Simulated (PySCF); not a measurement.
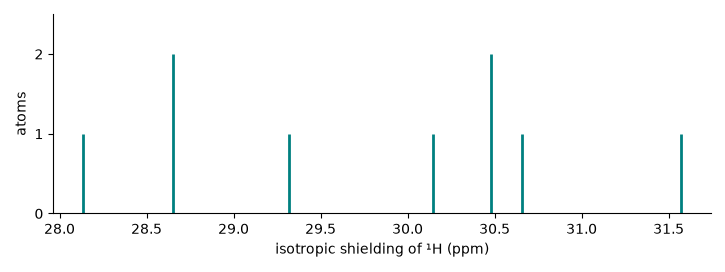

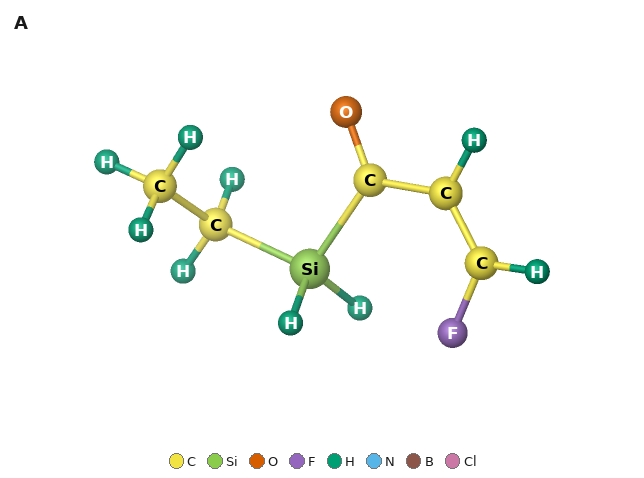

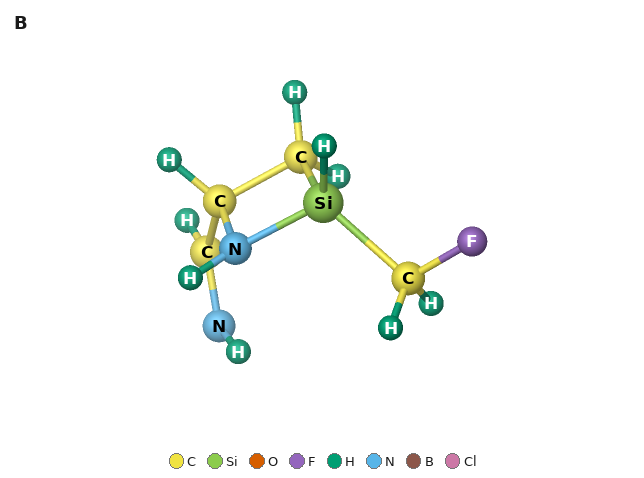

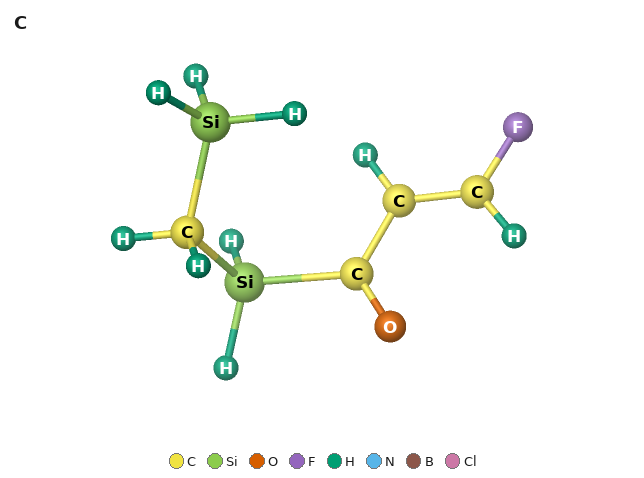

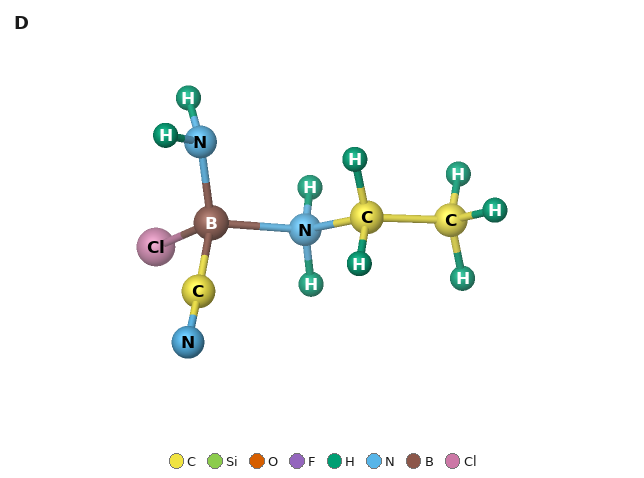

The sticks are computed shieldings of one of the molecules, for one fixed geometry (GFN2-xTB) with near-equal lines merged to their mean. Low shielding means a high chemical shift. Method: GIAO PBE0/pcSseg-1 NMR shielding, non-relativistic, gas phase (PySCF 2.14.0).

**Which molecule gives this pattern?**

D, `CC[NH2+][B@@-](N)(Cl)C#N`. Its 9 H atoms give lines at 28.14, 28.65 (2 atoms), 29.32, 30.15, 30.48 (2 atoms), 30.65, 31.57 ppm.

The geometry is semi-empirical. Around B, Si such bond lengths and angles can be off by a tenth of an ångström or more and by several degrees, and values that hang on the shape move with them.

Cost: 4 timed runs behind this (PBE0/pcSseg-1 NMR shielding; inputs of 17 atoms) took 81 s to 1.9 min of wall time each, on one thread of Intel Xeon at 2.5 GHz. The hosts were shared, so the times are rough.
